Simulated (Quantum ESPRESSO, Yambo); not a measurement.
# A GW chain in Yambo: HfTe2 (2H monolayer), part 3 of 3

Wanted: ground state, empty states, screening and self-energy for HfTe2 (2H monolayer).

Quantum ESPRESSO 7.5 and Yambo 5.3.0; PBE and many-body steps on it, plane waves. Known limits of the many-body steps: not at the basis limit; no spin-orbit coupling.

So far. Step 3 (Bands along the symmetry lines): The gap is 0.397 eV, −0.001 eV from the run before at this level. Step 4 (Empty states on the mesh, 6×6×1 mesh, 83 bands): On this mesh the gap is 0.408 eV.

**6. Screening and self-energy, 6×6×1 mesh, 83 bands, screening to 68 eV**

Now the one-shot GW correction: screening in the RPA, then the self-energy of the levels asked for.

This step: G0W0 on PBE, plane waves, norm-conserving pseudopotentials.

gw1.in

```
HF_and_locXC
gw0
dyson
ppa
em1d
rim_cut
rim_w
RandQpts= 3000000
RandGvec= 100 RL
CUTGeo= "slab z"
RandGvecW= 9 RL
EXXRLvcs= 88 Ry
VXCRLvcs= 352 Ry
Chimod= "HARTREE"
% BndsRnXp
 1 | 83 |
%
NGsBlkXp= 5 Ry
% LongDrXp
 1 | 1 | 0 |
%
% GbndRnge
 1 | 83 |
%
DysSolver= "n"
ExtendOut
PPAPntXp= 27.21138 eV
% QPkrange
 1 | 1 | 29 | 32 |
 4 | 4 | 29 | 32 |
%
```

Started as:

```
OMP_NUM_THREADS=1 mpirun -n 4 yambo -F gw1.in -J gw1 -C gw1 > gw1.log
```

The program printed:

```text
 Yambo, version 5.3.0

 [02] CORE Variables Setup
 =========================

  [... cell, symmetries and grids as in the set-up ...]

  [02.05] Energies & Occupations
  ==============================

  [X] === General ===
  [X] Electronic Temperature                        :  0.000000  0.000000 [eV K]
  [X] Bosonic    Temperature                        :  0.000000  0.000000 [eV K]
  [X] Finite Temperature mode                       : no
  [X] El. density                                   :  0.26457E+24 [cm-3]
  [X] Fermi Level                                   :  0.895628 [eV]

  [X] === Gaps and Widths ===
  [X] Conduction Band Min                           :  0.407885 [eV]
  [X] Valence Band Max                              :  0.000000 [eV]
  [X] Filled Bands                                  :  30
  [X] Empty Bands                                   :   31   83
  [X] Direct Gap                                    :  0.810578 [eV]
  [X] Direct Gap localized at k                     :   4
  [X] Indirect Gap                                  :  0.407885 [eV]
  [X] Indirect Gap between kpts                     :   1   4
  [X] Last valence band width                       :  0.645360 [eV]
  [X] 1st conduction band width                     :  1.112992 [eV]

 [03] Transferred momenta grid and indexing
 ==========================================

 IBZ Q-points                                      :   7
 BZ  Q-points                                      :   36

 K/Q-points units:
 rlu = crystal or reduced units; cc = cartesian coordinates; iku = interal k-units

 Q [1]          [rlu]:  0.000000  0.000000  0.000000
 Q [2]          [rlu]: -0.61065E-17  0.16667       0.0000
 Q [3]          [rlu]: -0.12213E-16  0.33333       0.0000
 Q [4]          [rlu]:  0.18320E-16 -0.50000       0.0000
 Q [5]          [rlu]:  0.166667  0.166667  0.000000
 Q [6]          [rlu]:  0.166667  0.333333  0.000000
 Q [7]          [rlu]:  0.333333  0.333333  0.000000

 [04] Coloumb potential Random Integration (RIM)
 ===============================================

 Performing RIM of v_slab

  [04.01] RIM initialization
  ==========================

  * Diagonal components only detected *

  8 x (sBL volume)        :  0.036018 [a.u.]
  sBZ random points       :  3000000
  Points outside the sBZ  :  24001124
  RL volume               :  0.162081 [a.u.]
  Integrated volume       :  0.162073 [a.u.]

  [04.02] RIM integrals
  =====================

  Gamma point sphere radius             :  0.038281 [a.u.]
  Points outside the sphere             :  2398760
  [Int_sBZ(q=0) 1/q^2]*(Vol_sBZ)^(-1/3) =:  7.554009
                                 should be <:  7.795600

  Summary of Coulomb integrals for non-metallic bands |Q|[au] RIM/Bare

  Q [1] 0.100000E-4 0.969009 * Q [2] 0.163036 1.028945
  Q [5] 0.282387 1.032651 * Q [3] 0.326072 1.028320
  Q [6] 0.431353 1.018772 * Q [4] 0.489108 1.015243
  Q [7] 0.564773 1.011397
  Non-periodic chartesian directions : none
  Optical renormalization            :  32.12534 [au]
  Polarizability dimension           : length

 [05] Coloumb potential CutOffslab
 =================================

 Cut directionsZ
 Slab Cutoff:Z
 Symmetry test passed : yes

 [06] Dipoles
 ============

  [06.01] Setup: observables and procedures
  =========================================

  [WARNING] [x,Vnl] slows the Dipoles computation. To neglect it rename the ns.kb_pp file

 [07] Dynamic Dielectric Matrix (PPA)
 ====================================

 [WR./gw1//ndb.pp]---------------------------------------------------------------
  Brillouin Zone Q/K grids (IBZ/BZ)                :    7   36    7   36
  RL vectors                                       :  25127 [WF]
  Coulomb cutoff potential                         : slab z
  Electronic Temperature                           :  0.000000 [K]
  Bosonic    Temperature                           :  0.000000 [K]
  PPA    diel. fun.  energies                      : Perdew, Burke & Ernzerhof(X)+Perdew, Burke & Ernzerhof(C)
  wavefunctions                                    : Perdew, Burke & Ernzerhof(X)+Perdew, Burke & Ernzerhof(C)
  Global Gauge                                     : length
  X matrix size                                    :   317
  X band range                                     :    1   83
  X e/h energy range                               : -1.000000 -1.000000 [eV]
  X Time ordering                                  : R
  X Hxc Kernel                                     : HARTREE
  X Drude frequency                                :  0.000000  0.000000
  X poles                                          :  100.0000 [o/o]
  RL vectors in the sum                            :  25127
  [r,Vnl] included                                 : yes
  Field direction                                  :  0.707107E-5  0.707107E-5   0.00000
  BZ energy Double Grid                            : no
  BZ energy DbGd points                            : 0
  BZ Q point size factor                           : -1.000000
  X Optical Averaged directions                    : none

 [08] Local Exchange-Correlation + Non-Local Fock
 ================================================

 [VXC] Plane waves :  170723
 [EXS] Plane waves :  21263

 QP @ state[ 1 ] K range:  1  1
 QP @ state[ 1 ] b range:   29   32
 QP @ state[ 2 ] K range:   4   4
 QP @ state[ 2 ] b range:   29   32

 [xc] Functional : Perdew, Burke & Ernzerhof(X)+Perdew, Burke & Ernzerhof(C)
 [xc] LIBXC used to calculate xc functional
  PP Number of Atomic Species                      :  2
  NLCC RL compoments                               :  170723
  PP Number of Atomic Species                      :  2
  NLCC RL compoments                               :  170723

 [xc] E_xc :  -46.84208 [Ha]
      E_xc :  -93.68416 [Ry]

  Local XC kind (lXC) : Perdew, Burke & Ernzerhof(X)+Perdew, Burke & Ernzerhof(C)
  Non-Local XC kind (nlXC) : Hartree-Fock

  Corrections @ K [1] :  [eV]
 <29|nlXC|29> = -14.79068  0.45278E-17 <29|lXC|29> = -13.67706 -0.18882E-15
 <30|nlXC|30> = -14.79063 -0.12707E-16 <30|lXC|30> = -13.67699  0.11801E-15
 <31|nlXC|31> = -6.996209 -0.22620E-17 <31|lXC|31> = -12.07807 -0.18882E-15
 <32|nlXC|32> = -9.190853 -0.11786E-17 <32|lXC|32> = -13.55899  0.18882E-15

  Corrections @ K [4] :  [eV]
 <29|nlXC|29> = -14.66409  0.17658E-17 <29|lXC|29> = -12.60446  0.94408E-16
 <30|nlXC|30> = -14.58377  0.14249E-16 <30|lXC|30> = -12.84904 -0.94408E-16
 <31|nlXC|31> = -7.070906  0.24245E-17 <31|lXC|31> = -11.01377  0.47204E-16
 <32|nlXC|32> = -7.816173 -0.43377E-18 <32|lXC|32> = -14.09613 -0.94408E-16

 [09] Dyson equation: Newton solver
 ==================================

  [09.01] RIM-W interpolation
  ===========================

  [WARNING] RIM-W works only for 2D semiconductors with slab cutoff
  Found compatible q grid: 2D
  q_min[ 1 ]:  0.16667      0.20653E-11   0.0000     [rlu]
   0.166667  0.083333  0.000000 [iku]
  q_min[ 2 ]:  0.61065E-17  0.16667       0.0000     [rlu]
  -0.98069E-11  0.16667       0.0000     [iku]
  G-vectors :   9
  G-vectors loaded:   63
  Number of interpolated frequencies:  2

  Evaluating coefficients q = 0
  Evaluating coefficients q = 0

  [09.02] RIM-W integrals
  =======================

  8 x (sBL volume)        :  0.036018 [a.u.]
  sBZ random points       :  3000000
  Points outside the sBZ  :  24001124
  RL volume               :  0.162081 [a.u.]
  Integrated volume       :  0.162073 [a.u.]

  [09.03] RIM integrals
  =====================

  Comparison between head Wc = W - v averages: < Wc > [au] RIM-W/RIM

   < -Wc [Q = 1] > 0.416609E-1 0.107554E-3 * < -Wc [Q = 2] > 0.005065 0.004897
   < -Wc [Q = 3] > 0.925774E-3 0.907637E-3 * < -Wc [Q = 4] > 0.318869E-3 0.315401E-3
   < -Wc [Q = 5] > 0.001345 0.001314 * < -Wc [Q = 6] > 0.450181E-3 0.445214E-3
   < -Wc [Q = 7] > 0.220451E-3 0.219251E-3

  Comparison between head Wc = W - v averages: < Wc > [au] RIM-W/RIM

   < -Wc [G = 1,G`=0] > 0.416609E-1 0.107554E-3 * < -Wc [G = 2,G`=0] >-0.001979 0.000000
   < -Wc [G = 3,G`=0] >-0.001979 0.000000 * < -Wc [G = 4,G`=0] >-0.220703E-4  0.00000
   < -Wc [G = 5,G`=0] >-0.220703E-4  0.00000 * < -Wc [G = 6,G`=0] > 0.146655E-3  0.00000
   < -Wc [G = 7,G`=0] > 0.146655E-3  0.00000 * < -Wc [G = 8,G`=0] >-0.196192E-4  0.00000
   < -Wc [G = 9,G`=0] >-0.196192E-4  0.00000

 [10] G0W0 (W PPA)
 =================

 [  GW  ] Bands range     :    1   83
 [GW/PPA] G damping       :  0.100000 [eV]

 QP @ state[ 1 ] K range:  1  1
 QP @ state[ 1 ] b range:   29   32
 QP @ state[ 2 ] K range:   4   4
 QP @ state[ 2 ] b range:   29   32

  Sc/G bands                                       :    1   83
  Sc/G damping                                     :  0.100000 ev
  Sc bands terminator                              : no
  Sx RL components                                 :  21263

  QP @ state[ 1 ] K range                          :  1  1
  QP @ state[ 1 ] b range                          :   29   32
  QP @ state[ 2 ] K range                          :   4   4
  QP @ state[ 2 ] b range                          :   29   32
  GF energies kind                                 : Perdew, Burke & Ernzerhof(X)+Perdew, Burke & Ernzerhof(C)
  GF WF`s kind                                     : Perdew, Burke & Ernzerhof(X)+Perdew, Burke & Ernzerhof(C)
  Xs energies kind                                 : Perdew, Burke & Ernzerhof(X)+Perdew, Burke & Ernzerhof(C)
  Xs WF`s kind                                     : Perdew, Burke & Ernzerhof(X)+Perdew, Burke & Ernzerhof(C)

 [14] Game Over & Game summary
```

This step gave:

```
G0W0 gap on the points computed              : 0.8352 eV
starting gap on the mesh                     : 0.4079 eV
k of the valence top                         : 0, 0, 0
k of the conduction bottom                   : 0, -0.5, 0
least direct G0W0 gap on the computed points : 1.492 eV
Z at the valence top                         : 0.7163
Z at the conduction bottom                   : 0.7137
```

The gap on the mesh goes from 0.41 eV to 0.84 eV, a correction of +0.43 eV.

Limits: finite bands, cutoff and mesh; no spin-orbit coupling. v1 is the top filled band, c1 the lowest empty one. The levels before and after the correction (eV, zero at the valence-band top of each column):

```csv
,conduction bottom,valence top
Kohn-Sham,0.41,0.00
G0W0,0.84,0.00
```

```csv
,level,energy (eV)
Kohn-Sham,Γ v2-v1,0.000
Kohn-Sham,Γ c1,1.521
Kohn-Sham,Γ c2,3.342
Kohn-Sham,(0 -0.5 0) v2,-0.566
Kohn-Sham,(0 -0.5 0) v1,-0.403
Kohn-Sham,(0 -0.5 0) c1,0.408
Kohn-Sham,(0 -0.5 0) c2,3.215
G0W0,Γ v2-v1,0.000
G0W0,Γ c1,2.228
G0W0,Γ c2,4.219
G0W0,(0 -0.5 0) v2,-0.887
G0W0,(0 -0.5 0) v1,-0.657
G0W0,(0 -0.5 0) c1,0.835
G0W0,(0 -0.5 0) c2,4.249
```

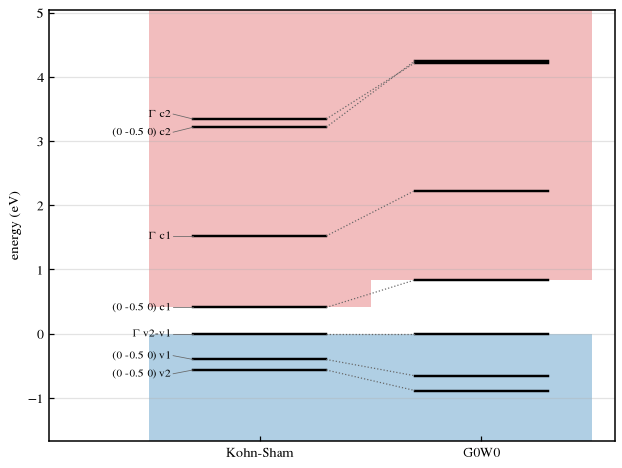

Levels before and after the correction. Shaded: valence and conduction bands.

**7. Where the time went**

Times are wall times on the hardware named with each run, good to a factor of about two.

```csv
step,time,memory (GiB)
ground state,59 s,0.99
bands along the symmetry lines,24 s,0.77
empty states on the mesh,41 s,1.1
```

**8. Outcome**

```
PBE gap              : 0.40 eV, indirect
G0W0 gap on the mesh : 0.84 eV
GW settings          : 6×6×1 mesh, 83 bands, screening to 68 eV, Godby-Needs plasmon pole
known limits         : not at the basis limit; no spin-orbit coupling
```

G0W0 moves the gap on the mesh from 0.41 eV to 0.84 eV (+0.43 eV), with Z of 0.72 and 0.71 at the edges. Only 2 of the mesh's irreducible points were corrected, so a valley elsewhere could overtake. The dearest step here is «screening and self-energy». Bands and cutoff are finite, so the gap is not at the basis limit. The miss can reach some tenths of an eV and take either sign; the mesh is an error of its own. In the G0W0 run levels were corrected at 2 k points alone, so a gap called «on the mesh» is the least over those, and an edge elsewhere would be missed. The many-body steps are scalar-relativistic: spin-orbit coupling is not in them.

[Paths, hosts, dates, memory and timing lines, banners, echoed tables and standing remarks are left out of the program output.]

[Logs are printed without paths, hosts, clocks, repeated set-up lines and the standing remarks that a program may print on its own settings, such as how far it seeks lower states.]

[Runs of the session that timed out or met a known fault of the program may be left out.]

[Hosts, paths, dates, database ids (printed as entryN), source tags and the programs' standing remarks are cut or masked in the printed files.]
